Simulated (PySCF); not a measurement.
**C₅H₁₁N₃Si: density, localisation and related maps**

| atom | x (Å) | y (Å) | z (Å) |
| --- | --- | --- | --- |
| C | -2.2522 | -0.9754 | -0.6306 |
| C | -2.3753 | 0.5109 | -0.3189 |
| C | -1.3765 | 0.9682 | 0.7497 |
| N | -0.0226 | 0.8381 | 0.2899 |
| C | 0.8463 | -0.1759 | 0.4859 |
| C | 1.9792 | 0.1741 | -0.2219 |
| Si | 3.6085 | -0.7186 | -0.4395 |
| N | 1.7165 | 1.3742 | -0.7995 |
| N | 0.5381 | 1.7549 | -0.4945 |
| H | -2.9839 | -1.2631 | -1.3810 |
| H | -2.4263 | -1.5711 | 0.2636 |
| H | -1.2628 | -1.2109 | -1.0175 |
| H | -2.2038 | 1.0943 | -1.2250 |
| H | -3.3818 | 0.7297 | 0.0412 |
| H | -1.4928 | 0.3733 | 1.6596 |
| H | -1.5463 | 2.0228 | 0.9817 |
| H | 0.6175 | -1.0280 | 1.0907 |
| H | 4.6126 | -0.1451 | 0.4591 |
| H | 3.3681 | -2.1205 | -0.0723 |
| H | 4.0324 | -0.6211 | -1.8333 |

Geometry: GFN2-xTB.

Level of theory: PySCF 2.14.0, PBE0/pcSseg-1, SCF density, gas phase, non-relativistic.

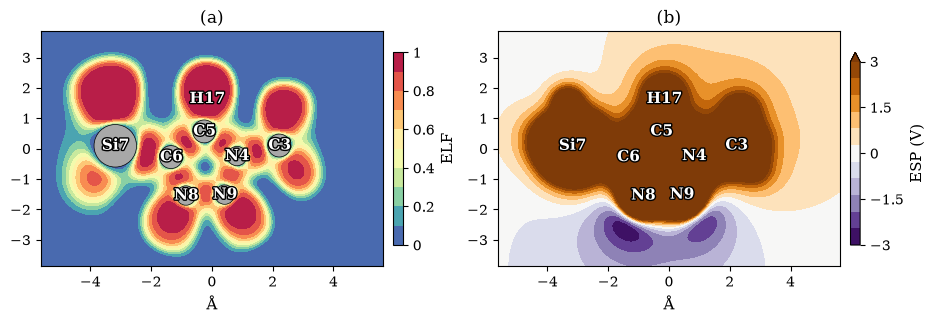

Figure 1. (a) ELF; (b) electrostatic potential on the plane of atoms C5, N4 and N9. Grey discs cover the atomic cores in the ELF map.

Question: Describe what can be read from this map.

Answer: The plane passes through C, N, Si and H nuclei.
N–N (1.28 Å): the ELF peaks at about 0.90 between the atoms, as expected for localised, covalent bonding.
C–N (1.35 Å): the ELF peaks at about 0.90 between the atoms (a covalent bond).
C–C (1.38 Å): the ELF peaks at about 0.95 between the atoms (a covalent bond).
C–Si (1.87 Å): the ELF peaks at about 1 between the atoms (a covalent bond).
C–H (1.07 Å): the ELF climbs to about 1 towards the hydrogen, as it does in any bond to H; a covalent bond by its length.
The ELF also peaks beside N8 and N9, away from the bonds: lone-pair regions.
In this plane, outside the dense part of the molecule, the potential is most negative (−2.9 V) near N8.

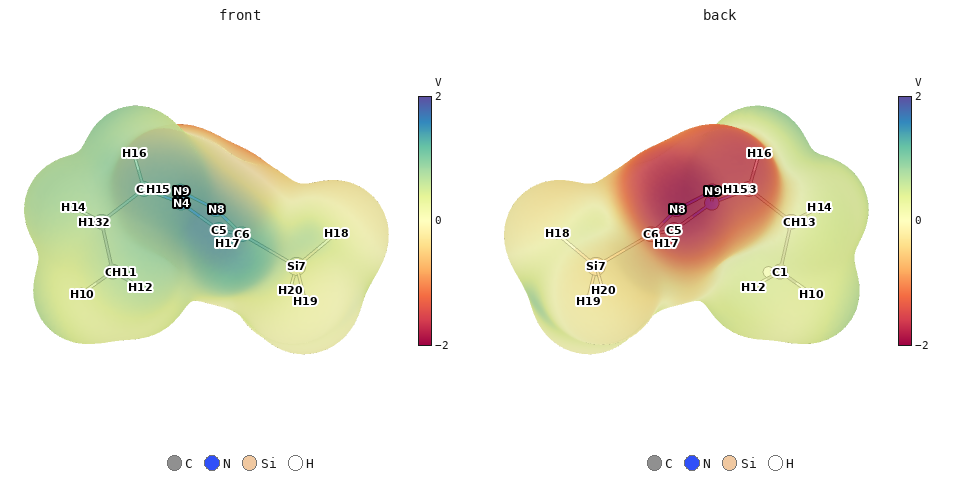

Figure 2. The molecular electrostatic potential painted on the density surface at 0.001 e/bohr³, seen from the front and from behind; red is negative and blue positive.

Question: Which sites attract a positive test charge, and which a negative one?

Answer: A positive charge is drawn to the negative regions and a negative charge to the positive ones. The most negative region (about −1.9 V, or −44 kcal/mol for a unit charge) lies over N8, the most positive (about +1.3 V, or +30 kcal/mol for a unit charge) over H15 and H17. N8 is a likely acceptor of a hydrogen bond.

Time and hardware: the PBE0/pcSseg-1 NMR shielding run behind this (20 atoms in its input) took 2.6 min on one thread (processor not recorded).
